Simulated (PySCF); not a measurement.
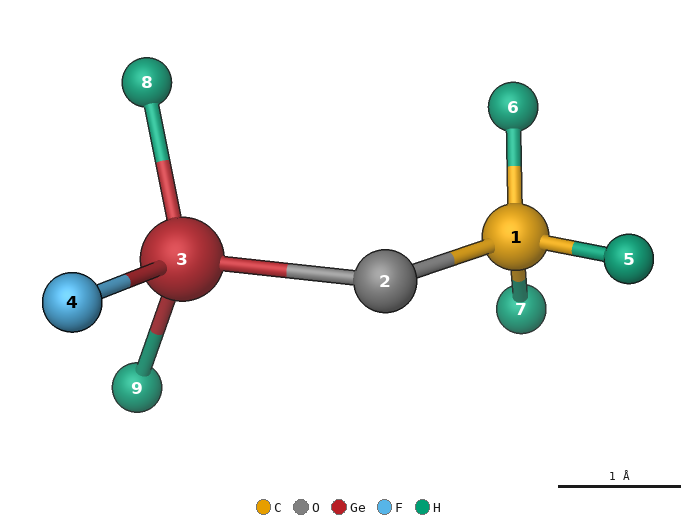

Orthographic view with a scale bar. The geometry was computed by an optimisation with PBE0-D3(BJ)/def2-SVP. No frequency run is at hand to confirm it as a minimum.

Write Cartesian coordinates in Å in the frame of the picture: x to the right, y up, z towards the viewer, origin at the mean of the atomic positions.

```xyz
9
CH5FGeO
C    1.41   0.08  -0.15
O    0.33  -0.28   0.67
Ge  -1.34  -0.10   0.15
F   -2.25  -0.45   1.58
H    2.34  -0.10   0.41
H    1.39   1.16  -0.43
H    1.46  -0.51  -1.08
H   -1.63   1.36  -0.24
H   -1.71  -1.16  -0.90
```

Run time: the PBE0-D3(BJ)/def2-SVP geometry optimisation behind this (9 atoms in its input) needed 34 s (wall time) on one thread (processor not recorded).
